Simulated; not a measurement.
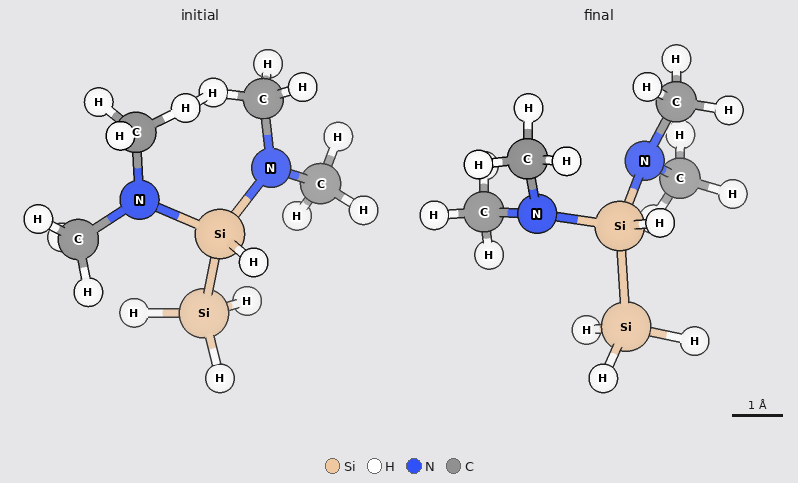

The structure of C4H16N2Si2 before (left) and after (right) a relaxation, at one scale.

A ball-and-stick model, seen at a tilt.

The run prepares the start of a later molecular dynamics calculation, from a guessed geometry.

Theory: RKS PBE0/STO-3G.

Input file:
```yaml
crystal:
  periodic: [false, false, false]
  atoms:
    - { symbol: Si, position_ang: [0.0, 0.0, 0.0] }
    - { symbol: H, position_ang: [0.0, 0.0, 1.46] }
    - { symbol: "N", position_ang: [1.7163, 0.0, -0.6061] }
    - { symbol: C, position_ang: [2.4072, -1.273, -0.8567] }
    - { symbol: H, position_ang: [1.7433, -1.947, -1.4373] }
    - { symbol: H, position_ang: [3.3364, -1.083, -1.4334] }
    - { symbol: H, position_ang: [2.6645, -1.7518, 0.1112] }
    - { symbol: C, position_ang: [2.4114, 1.273, -0.8449] }
    - { symbol: H, position_ang: [3.0382, 1.1875, -1.757] }
    - { symbol: H, position_ang: [1.6647, 2.0824, -0.9844] }
    - { symbol: H, position_ang: [3.0569, 1.5118, 0.0259] }
    - { symbol: "N", position_ang: [-0.8572, 1.4851, -0.6061] }
    - { symbol: C, position_ang: [-2.2719, 1.4087, -0.9981] }
    - { symbol: H, position_ang: [-2.8245, 0.7784, -0.2704] }
    - { symbol: H, position_ang: [-2.7088, 2.429, -1.0098] }
    - { symbol: H, position_ang: [-2.3521, 0.9607, -2.0106] }
    - { symbol: C, position_ang: [-0.1354, 2.762, -0.7039] }
    - { symbol: H, position_ang: [-0.2436, 3.1711, -1.73] }
    - { symbol: H, position_ang: [-0.5567, 3.4827, 0.0276] }
    - { symbol: H, position_ang: [0.9399, 2.5975, -0.4831] }
    - { symbol: Si, position_ang: [-1.0456, -1.8115, -0.7393] }
    - { symbol: H, position_ang: [-1.7029, -2.4846, 0.3772] }
    - { symbol: H, position_ang: [-2.0454, -1.4265, -1.7311] }
    - { symbol: H, position_ang: [-0.0777, -2.7173, -1.3511] }
basis:
  gaussian: { orbitals: STO-3G }
hamiltonian:
  xc: pbe0
relax:
  f_tol: 0.02
  max_steps: 40
```

Run as
```bash
dft run input.yaml --threads 1 --pin off --max-ram 2048MiB --backend cpu --events-out ev --progress --plain --runs-dir out
```

Summarise the run.

The relaxation stopped without meeting its thresholds, so the last structure isn't shown to be converged. It used up its limit of 40 steps. The energy falls by 2.239 eV in 38 accepted moves (39 points after the start). Largest force component: 3.1 eV/Å at the start, 0.063 eV/Å at the end. The line search rejected the trial step at point 34 of the run, counted from 0. The forces were under the threshold at step 18 (counted from 0), but the run went on from there. The largest move after the best rigid fit is that of H24, 1.90 Å. By element the largest moves are H 1.90 Å, C 0.94 Å, Si 0.82 Å, N 0.60 Å. Among the contacts that change: H10–H20 1.021 → 2.914 Å, Si1–N12 1.819 → 1.770 Å, Si1–N3 1.820 → 1.779 Å, Si1–Si21 2.218 → 2.256 Å. Among the angles between lasting bonds that change: C13–N12–C17 120.0° → 110.1°, C4–N3–C8 120.0° → 110.6°, H2–Si1–N12 109.5° → 103.6°. Among other motions, groups turn about Si1–Si21 by about 55°. Cost: 6.8 min on 1 thread of Intel(R) Xeon(R) Processor @ 2.70GHz (shared host), peak memory 0.21 GiB.

Limits of the set-up: STO-3G is a minimal basis, so the numbers are rough.
